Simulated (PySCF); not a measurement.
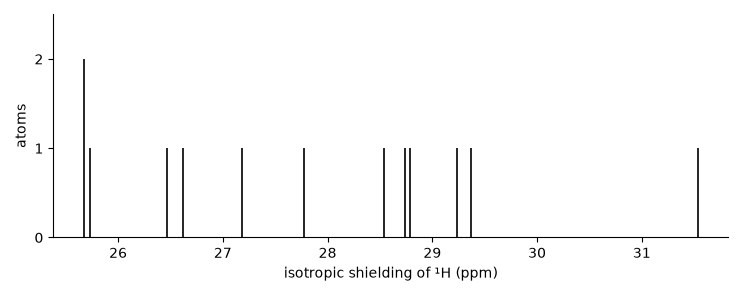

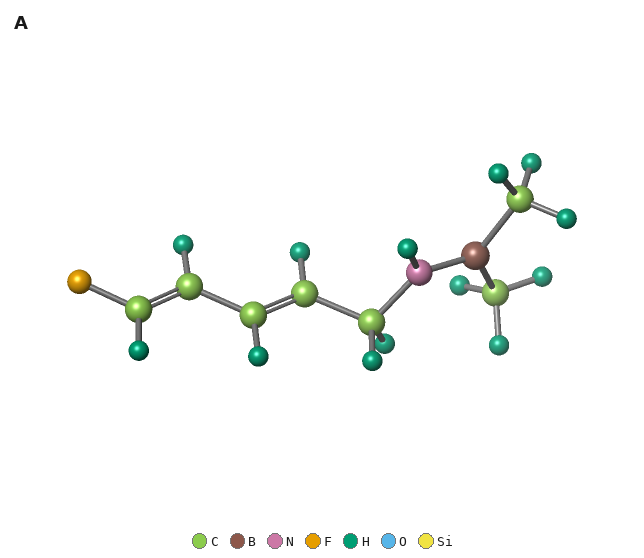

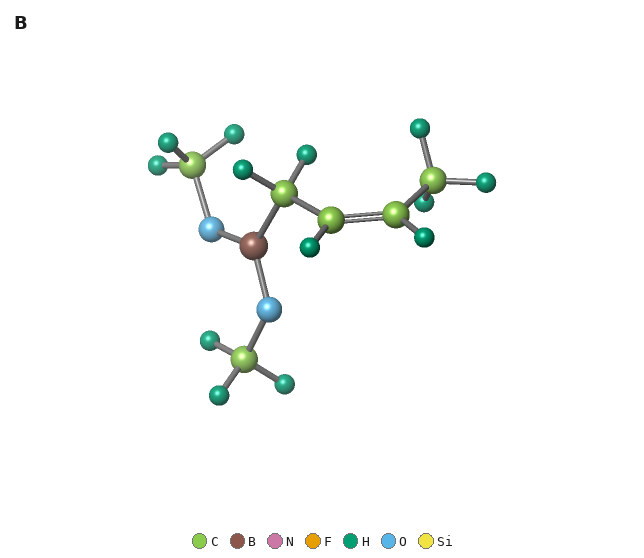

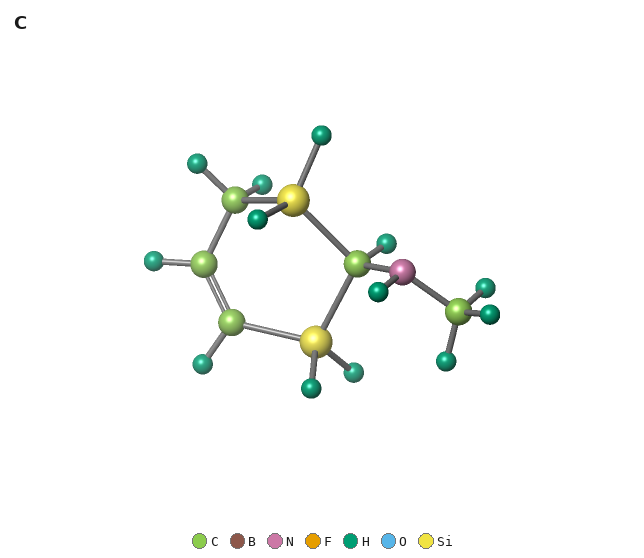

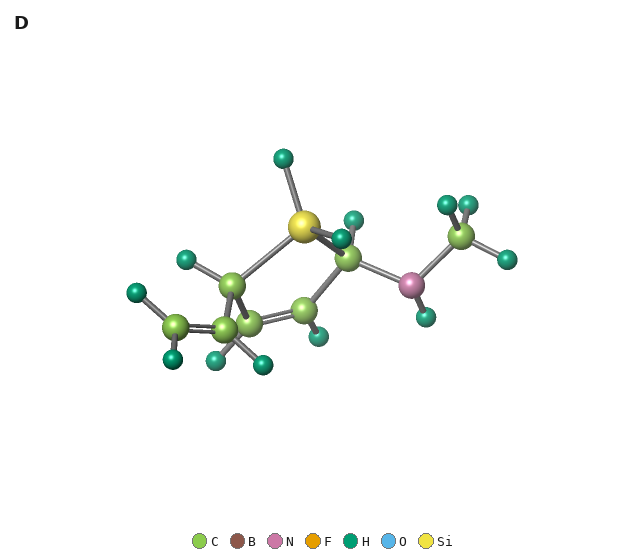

The sticks are computed shieldings of one of the molecules, for one fixed geometry (GFN2-xTB) with near-equal lines merged to their mean. Low shielding means a high chemical shift. Method: GIAO PBE0/pcSseg-1 NMR shielding, non-relativistic, gas phase (PySCF 2.14.0).

Which molecule gives this pattern?

Answer. D, `C=C[C@@H]1C=C[C@H](NC)[SiH2]1`. Its 13 H atoms give lines at 25.67 (2 atoms), 25.73, 26.47, 26.62, 27.19, 27.77, 28.54, 28.74, 28.79, 29.24, 29.37, 31.53 ppm.

The geometry is semi-empirical. Around B, Si such bond lengths and angles can be off by a tenth of an ångström or more and by several degrees, and values that hang on the shape move with them.

Cost: 4 timed runs behind this (PBE0/pcSseg-1 NMR shielding; inputs of 21 to 23 atoms) took 33 to 52 s of wall time each, on one thread of Intel Xeon 6975P-C or Intel Xeon Platinum 8375C. The hosts were shared, so the times are rough.
